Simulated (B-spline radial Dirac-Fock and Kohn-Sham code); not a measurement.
Neutral Es, N6 (4f5/2) edge at 573.1 eV (a computed orbital energy). Level of theory: first Born approximation, a Dirac–Hartree–Slater potential with a Latter tail, continuum alone (no white lines); calculated with a B-spline radial atomic code.

What should this plot look like? The generalised oscillator strength of one subshell against momentum transfer, at the energies in the key.

At 50 eV above the edge the optical limit (small q) is 0.981 keV⁻¹; the strength rises to 1.47 keV⁻¹ at q ≈ 3.3 bohr⁻¹ and has dropped to half near q ≈ 7.2 bohr⁻¹. At 15 eV above the edge the optical limit is 0.424 keV⁻¹.

The result:

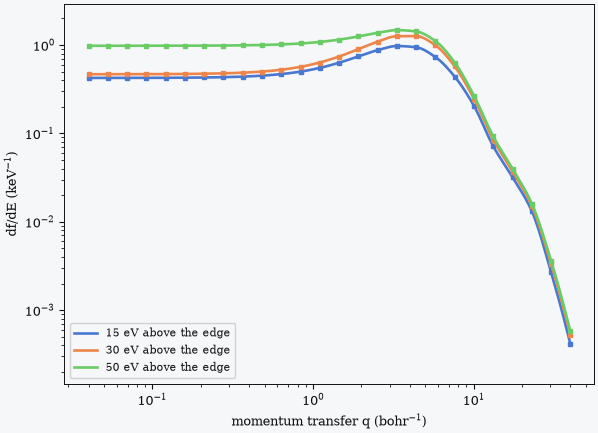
